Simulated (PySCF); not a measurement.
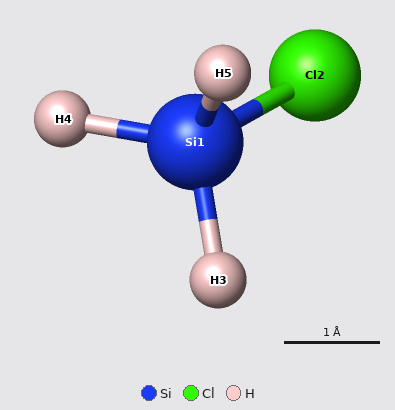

**Figure 1.** The structure as given in the input (ball-and-stick view, seen at a tilt; atoms are numbered from 1 in the order of the input).

# Excited-state calculation, with input and output: SiH$_{3}$Cl

- system: SiH$_{3}$Cl, SMILES [SiH3]Cl
- method: TDA (PBE0)/cc-pVDZ, RKS (PySCF 2.14.0)

The geometry comes from this level: PBE0-D4/def2-TZVP.

Input file (job.py)
```python
from pyscf import gto, dft, tdscf

mol = gto.M(
    atom=[
    ('Si', (-0.112000, 0.018600, -0.030900)),
    ('Cl', (1.838300, -0.513500, 0.329900)),
    ('H', (-0.950900, -0.488300, 1.079100)),
    ('H', (-0.534700, -0.585700, -1.314900)),
    ('H', (-0.190800, 1.495400, -0.104700)),
],
    verbose=3,
    max_memory=1860,
    basis='cc-pvdz',
    spin=0,
)

myscf = dft.RKS(mol)
myscf.xc = 'pbe0'
myscf.conv_tol = 1e-10
myscf.grids.level = 1
myscf.kernel()
if not myscf.converged:
    myscf = myscf.newton().run(myscf.mo_coeff, myscf.mo_occ)

etot = myscf.e_tot
print('E = %.10f Eh' % etot)

td = myscf.TDA()
td.nstates = 3
td.kernel()
td.analyze()
roots = td.e * 27.211386
osc = td.oscillator_strength()
print('state   eV      nm      f')
for i, (w, f) in enumerate(zip(roots, osc), 1):
    print('%3d %9.4f %8.1f %9.5f' % (i, w, 1239.842 / w, f))
```

Run on 1 thread of Arm Neoverse V2, 24 GiB of memory available, shared host.

Launch command:
```bash
OMP_NUM_THREADS=1 python job.py
```

What the program printed
```
converged SCF energy = -751.251904608836
E = -751.2519046088 Eh
Excitation energies (eV)
[7.49763306 7.49781597 8.90657941]

** Singlet excitation energies and oscillator strengths **
state   eV      nm      f
  1    7.4976    165.4   0.00482
  2    7.4978    165.4   0.00482
  3    8.9066    139.2   0.00000
```

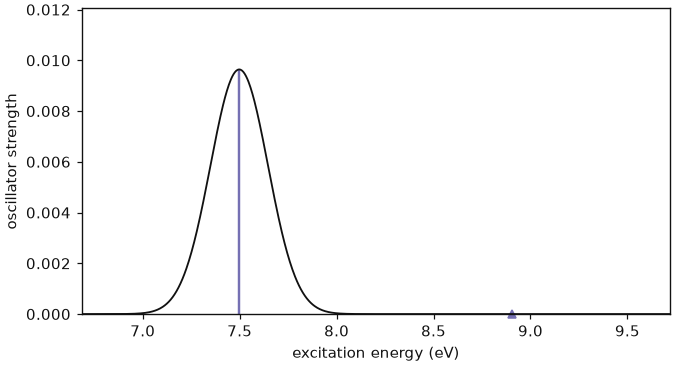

**Figure 2.** Computed excitations as sticks (degenerate states added up, dark ones marked on the axis), with a Gaussian envelope of 0.35 eV full width at half maximum, scaled to the tallest. Of the 3 states the lowest lies at 7.50 eV (f = 0.005); the strongest line is at 7.50 eV, or 165 nm (f = 0.010, summed over 2 states that lie within 0.004 eV).

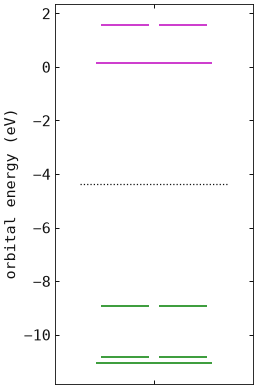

**Figure 3.** Orbital energies near the frontier; the dotted line parts filled from empty levels, and levels within 0.02 eV of each other stand side by side. Highest filled −8.92 eV, lowest empty 0.15 eV, 9.07 eV apart.

Summary

```json
{"quantity": "outcome", "value": "converged"}
{"quantity": "total energy", "value": "−751.251905 hartree"}
{"quantity": "basis functions", "value": "51"}
{"quantity": "HOMO", "value": "−8.92 eV"}
{"quantity": "LUMO", "value": "0.15 eV"}
{"quantity": "dipole moment", "value": "1.44 D"}
{"quantity": "lowest excitation", "value": "7.50 eV"}
{"quantity": "wall time", "value": "4.5 s"}
{"quantity": "peak memory", "value": "0.18 GiB"}
```
